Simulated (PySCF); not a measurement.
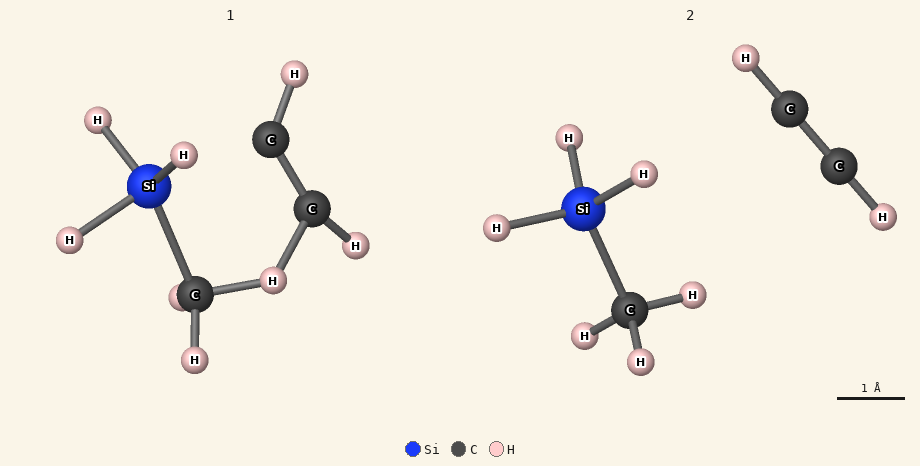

Two geometries of C$_{3}$H$_{8}$Si (started from a transition state, displaced along its imaginary mode), drawn at one scale. One is the start of a relaxation, the other its converged end. A ball-and-stick model, seen at a tilt.

These are results of RKS PBE0-D4/def2-TZVP, density fitting (PySCF 2.14.0), not measurements. 

**Which one is relaxed?**

Structure 2 is the relaxed one. A C atom moves most after the best rigid fit: 1.27 Å. Largest moves by element: C 1.27 Å, H 1.12 Å, Si 0.54 Å. Near-neighbour distances that change, for instance: C–C 2.284 → 4.004 Å, C–H 1.387 → 3.019 Å, C–Si 2.210 → 3.803 Å, C–Si 2.831 → 4.364 Å. Bond angles that change, for instance: C–C–H 120.9° → 180.0°, C–C–H 152.5° → 179.8°, C–Si–H 87.4° → 110.9°. The energy falls by 62.3 kcal/mol in 42 geometry steps. The run took 8.2 min on 4 threads of Arm Neoverse V2 (shared host).
